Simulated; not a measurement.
# Single-point calculation, with input and output: MoSe2

- system: MoSe2 (slab, 3 atoms in the cell)
- method: DFT, PBE, dispersion d4, plane waves, PAW, PAW set soft_1, no spin polarisation

Figures and captions count atoms from 1; the log counts them from 0 in places.

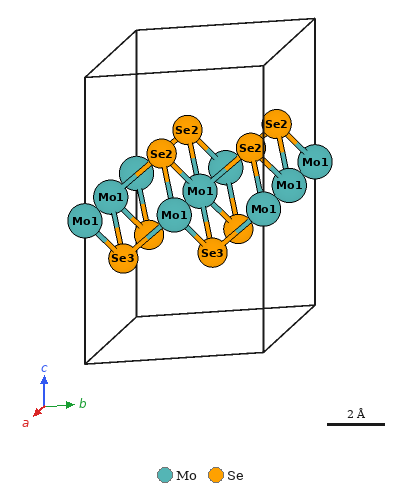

Figure 1. The structure as given in the input (ball-and-stick view of the 2 × 2 repeat of the cell, with the vacuum cut short, seen slightly off an axis; atoms are numbered from 1 in the order of the input). Near neighbours in the crystal (not all of them lie inside the picture): Mo has 6 Se at 2.55 Å; Se has 3 Mo at 2.55 Å.

Input:
```yaml
crystal:
  lattice:
    - [3.2339993172, 0.0, 0.0]
    - [-1.6169996586, 2.8007255645, 0.0]
    - [0.0, 0.0, 24.4440464976]
  atoms:
    - { symbol: Mo, position: [0.0, 0.0, 0.2551137196] }
    - { symbol: Se, position: [0.3333333333, 0.6666666667, 0.3261335332] }
    - { symbol: Se, position: [0.6666666667, 0.3333333333, 0.1840939061] }
basis:
  ecutwfc: 420
kpoints:
  mp_grid: { grid: [12, 12, 1], shift: [0.5, 0.5, 0.0] }
hamiltonian:
  xc: pbe
  pseudopotentials: { kind: paw, paw: { folder: soft_1 } }
  dispersion: d4
scf:
  occupations: { method: gaussian, width: 0.1 }
output:
  forces: true
  eigenvalues: true
efield:
  axis: 3
  dipole_correction: true
  ramp_width: 0.04
```

Command:
```bash
dft run input.yaml --threads 4 --pin off --max-ram 12288MiB --backend cpu --events-out ev --progress --plain --runs-dir out
```

The program's output:
```
Warning: crystal.symmetry: narrowed to the stabiliser of the k-point mesh — unitary ops 6 → 2; excluded 4 operations that carry a point of the 12×12×1 mesh (shift [0.5, 0.5, 0]) off the mesh (the run samples exactly the mesh kpoints.mp_grid names, as under crystal.symmetry.detect: false, and its converged state has the mesh's symmetry, not the crystal's; ε∞, the Born charges and the force constants of a linear response (`dielectric:` by the response, `phonons.method: dfpt`) are averaged over those of the crystal's operations that the state keeps within a tolerance, where `mesh_tensors`, `unaveraged_element` or `gamma_mean_max_change_ev_ang2` stands beside them; a row that `dielectric.field_direction` solves alone is averaged likewise, with nothing beside; a Γ-centred mesh of equal divisions is mapped onto itself by every operation and keeps the whole group, as does a half-shifted one under kpoints.further_shifts: images)
Engine: dft, aarch64-unknown-linux-gnu
Pseudopotentials: kind: paw
Pseudopotential: Mo, paw, valence charge 14, recommended cutoff 420 eV (normal), [file]
Pseudopotential: Se, paw, valence charge 16, recommended cutoff 420 eV (normal), [file]
Functional definition: PBE
  parameter kappa = 0.804
  parameter beta = 0.06672455060314922
  exchange = pbe_x(kappa = kappa, mu = beta*pi^2/3)
  correlation = pbe_c(beta = beta)
Crystal: 3 atoms, lattice volume = 221.403 Å³
Basis set: ecut = 420 eV, 4401 PW (Γ), exchange–correlation on 48×48×360 points (8 copies of the dense FFT grid, shifted against one another)
Bands: 28, of which v1, the nominal top of the filled ones, is band 23 counted from 1 (22 counted from 0)
Symmetry: 2 space group operations
k-points: 42 of 144 (time reversal used)
Non-local potential: Mo, projectors of the file, l = 0: 3, l = 1: 2, l = 2: 2, l = 3: 1
Non-local potential: Se, projectors of the file, l = 0: 2, l = 1: 2, l = 2: 3, l = 3: 1
PAW form: soft (Blöchl's): semilocal exchange-correlation on the pseudo side does not see the compensation charge
PAW one-centre angular grid: Mo, 590 points (default); XC on 64 Gauss nodes
PAW one-centre angular grid: Se, 590 points (default); XC on 64 Gauss nodes
Initial density: superposition of atomic densities (neutral atoms: chi_scale 0, normalization atom)
Initial wavefunctions: pseudopotential atomic-orbital guess
Functional: x = pbe(κ = 0.804, μ = 0.2195149727645171), c = pbe(β = 0.06672455060314922)
SCF iter   1: F=—  HF=-15897.655156 eV  |F-HF|=—  |Δ(HF+E_count)|=         —  Δρ=3.61e-2  dr2=4.51e0  ethr=3.10e-3  p=0.000 e·Å  D=6.83e-8 V/Å  ΔV_dip=-0.00 eV  dr2_dipole=2.94e-9  V_vac-E_F(+/−)=5.12/5.12 eV  ⟨swp⟩=9.2  Hψ=5852  notcnv=0
efield: sawtooth ramp at fractional position 0.7351 (placed from the atoms, in the widest stretch of the axis that holds none; the zero of the levels goes with the place), width 0.0400; the density the first Hamiltonian is built on has a dipole p = 0.000 e·Å; the dipole correction subtracts the counter field D = 6.83e-8 V/Å, which shifts the + side's vacuum level by -0.00 eV against the − side's; the planar-averaged density in the ramp window peaks in size at 2.9e-6 e/Å³
preconditioner: auto → LDOS  [insulator: Δε(μ)=0.131 eV  Ē_g=8.877 eV  σ=0.100 eV  W_gap=0.62  n_scr=16 (ndim 8)  ℏωp=10.6 eV  f_vac=0.704  D(μ)=0.98/eV (n_scr^D=6)  ε∞_Penn≈2.4  β→1.0]
SCF iter   2: F=—  HF=-15897.424226 eV  |F-HF|=—  |Δ(HF+E_count)|=   2.31e-1  Δρ=3.52e-2  dr2=4.64e0  ethr=3.10e-3  p=0.000 e·Å  D=2.10e-4 V/Å  ΔV_dip=-0.01 eV  dr2_dipole=1.74e-5  V_vac-E_F(+/−)=4.53/4.54 eV  ⟨swp⟩=3.1  Hψ=3066  notcnv=0  defer=20
SCF iter   3: F=—  HF=-15896.697817 eV  |F-HF|=—  |Δ(HF+E_count)|=   7.26e-1  Δρ=5.43e-3  dr2=1.57e-1  ethr=3.10e-3  p=-0.000 e·Å  D=-5.18e-5 V/Å  ΔV_dip=0.00 eV  dr2_dipole=1.94e-6  V_vac-E_F(+/−)=4.49/4.49 eV  ⟨swp⟩=3.0  Hψ=2655  notcnv=0  defer=22
SCF iter   4: F=—  HF=-15896.682310 eV  |F-HF|=—  |Δ(HF+E_count)|=   1.55e-2  Δρ=1.23e-3  dr2=5.79e-3  ethr=3.42e-4  p=0.000 e·Å  D=1.93e-5 V/Å  ΔV_dip=-0.00 eV  dr2_dipole=1.01e-10  V_vac-E_F(+/−)=4.60/4.60 eV  ⟨swp⟩=2.1  Hψ=1635  notcnv=0  defer=19
SCF iter   5: F=—  HF=-15896.680449 eV  |F-HF|=—  |Δ(HF+E_count)|=   1.86e-3  Δρ=3.14e-4  dr2=1.24e-4  ethr=1.26e-5  p=-0.000 e·Å  D=-6.62e-6 V/Å  ΔV_dip=0.00 eV  dr2_dipole=8.87e-10  V_vac-E_F(+/−)=4.54/4.54 eV  ⟨swp⟩=2.8  Hψ=1878  notcnv=0  defer=19
SCF iter   6: F=—  HF=-15896.680554 eV  |F-HF|=—  |Δ(HF+E_count)|=   1.05e-4  Δρ=6.17e-5  dr2=1.12e-5  ethr=2.70e-7  p=0.000 e·Å  D=2.80e-6 V/Å  ΔV_dip=-0.00 eV  dr2_dipole=2.32e-11  V_vac-E_F(+/−)=4.54/4.54 eV  ⟨swp⟩=2.3  Hψ=1854  notcnv=0  defer=19
SCF iter   7: F=—  HF=-15896.680502 eV  |F-HF|=—  |Δ(HF+E_count)|=   5.16e-5  Δρ=1.61e-5  dr2=7.04e-7  ethr=2.44e-8  p=0.000 e·Å  D=2.90e-7 V/Å  ΔV_dip=-0.00 eV  dr2_dipole=1.04e-11  V_vac-E_F(+/−)=4.54/4.54 eV  ⟨swp⟩=2.5  Hψ=1856  notcnv=0  defer=19
SCF iter   8: F=-15896.680502 eV  HF=-15896.680502 eV  |F-HF|=1.02e-8  |Δ(HF+E_count)|=   7.63e-8  Δρ=2.69e-6  dr2=1.34e-8  ethr=2.17e-10  p=0.000 e·Å  D=5.35e-7 V/Å  ΔV_dip=-0.00 eV  dr2_dipole=2.02e-13  V_vac-E_F(+/−)=4.54/4.54 eV  ⟨swp⟩=12.4  Hψ=6115  notcnv=0
SCF 1 converged in 8 iterations: F = -15896.680502 eV  dr2 = 1.34e-8
  greatest PAW one-centre occupation: 1.000 electrons in one spin orbital (limit 2), on the Se atom at site 2 (counted from 0), in its partial waves of l = 2
SCF converged after 8 iterations
Free energy (F): -15896.680502 eV
Harris-Foulkes:  -15896.680502 eV  (|F-HF|=1.02e-8)
Internal energy: -15896.674343 eV  (E = F + TS)
E sigma→0 (E₀):  -15896.677423 eV
Entropy (-TS):   -0.006159 eV (-2.053 meV/atom)
Fermi energy:    0.122634 eV
Dipole field:    D = 0.000001 V/Å  (p = 0.000001 e·Å, saw-weighted, corrected)
Work function:   Φ+ = 4.5399 eV   Φ− = 4.5399 eV
Levels:          The Fermi level and band energies are counted from a zero that moves with the ramp; work functions are not
--- Per-component energies (eV) ---
  E_band       = -1398.225389
  E_kinetic    = 643.958784
  E_local      = -58703.418906  (includes V_loc(G=0)·N_el)
  E_nonlocal   = -559.371826
  E_hartree    = 29078.799607
  E_xc         = -346.693015
  E_vxc        = -400.857700  (∫ρ·V_xc dr)
  E_paw        = -7472.150526  (= ΣΔE_a)
  E_vpaw       = -536.121146  (= ΣTr[D̂ρ^β])
  E_aug_tail   = -0.000688  (compensation charges beyond the density's cutoff)
  E_efield     = 0.000000  (sawtooth field / dipole correction)
  E_vefield    = 0.000000  (∫n·V_field dr)
  E_ewald      = 21463.320920
  E_disp       = -1.118693  (pairwise vdW)
  E_smearing   = -0.006159  (= −TS)
  E_closure    = 0.000000  (closes the sum)
  Σ components = -15896.680502   (vs F -15896.680502, Δ=0.00e0)
--- Forces (eV/Å), atoms counted from 1 ---
  atom   1  Mo     0.00000040    -0.00000023     0.00000476
  atom   2  Se    -0.00425118     0.00245442    -0.03704394
  atom   3  Se     0.00425124    -0.00245445     0.03705060
  max |Σ_I F_I| component: 1.14e-5 eV/Å
--- Band table (eV; the first three rows and the last of 42) ---
  k-point 0: bands = ["-61.4687", "-48.1046", "-48.1045", "-48.1044", "-48.1042", "-48.0568", "-48.0568", "-48.0566", "-48.0566", "-48.0381", "-48.0379", "-35.5820", "-35.4471", "-35.4368", "-14.8855", "-14.0987", "-6.0260", "-3.5013", "-2.8111", "-2.4777", "-1.3250", "-0.8130", "-0.7995", "0.6651", "0.9443", "3.0764", "3.3921", "4.1385"]
  k-point 1: bands = ["-61.4641", "-48.1045", "-48.1045", "-48.1036", "-48.1034", "-48.0572", "-48.0570", "-48.0568", "-48.0567", "-48.0377", "-48.0375", "-35.5718", "-35.4952", "-35.4483", "-14.6290", "-13.9594", "-5.6860", "-4.1011", "-2.7357", "-2.3718", "-1.8867", "-1.1977", "-1.0538", "0.5169", "1.0572", "2.4301", "3.1992", "4.5040"]
  k-point 2: bands = ["-61.4572", "-48.1046", "-48.1044", "-48.1023", "-48.1022", "-48.0577", "-48.0572", "-48.0570", "-48.0568", "-48.0371", "-48.0369", "-35.5689", "-35.5548", "-35.4657", "-14.2047", "-13.7269", "-5.1914", "-4.5875", "-3.5595", "-2.7612", "-2.1826", "-1.5072", "-1.1191", "0.4412", "1.1155", "2.2667", "3.1549", "5.0631"]
  k-point 41: bands = ["-61.4413", "-48.1049", "-48.1042", "-48.0994", "-48.0993", "-48.0593", "-48.0577", "-48.0575", "-48.0569", "-48.0357", "-48.0354", "-35.7331", "-35.5202", "-35.5012", "-13.2452", "-12.7580", "-6.6024", "-5.3206", "-4.4414", "-3.2332", "-2.6613", "-2.0875", "-0.9106", "1.2791", "1.5826", "3.3216", "3.7699", "4.9117"]
```

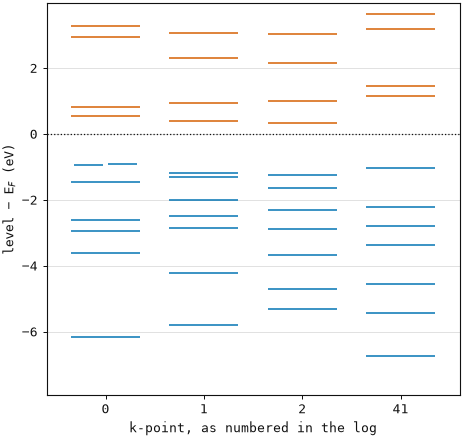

Figure 2. Kohn–Sham levels near the Fermi level (dotted) at the few k-points that the log prints; levels within 0.02 eV of each other stand side by side. The system is metallic on the full mesh.

Results in brief:

| quantity | value |
| --- | --- |
| outcome | converged |
| electrons treated | 46 |
| free energy | −15896.6805 eV |
| Fermi energy | 0.123 eV |
| gap on the k-point mesh | none (metallic) |
| largest force (length of the vector) | 0.037 eV/Å |
| hardware | 4 threads of Arm Neoverse V1, 24 GiB of memory available, shared host |
| wall time | 5.7 s (CPU time 22 s) |
| peak memory | 0.6 GiB |

Remarks:

Settings chosen away from the usual ones: hamiltonian.dispersion set to d4 (from d3bj); kpoints.mp_grid.shift set to [0.5, 0.5, 0.0]. Warnings of the run: the k-point mesh lowers the symmetry that the run can use.
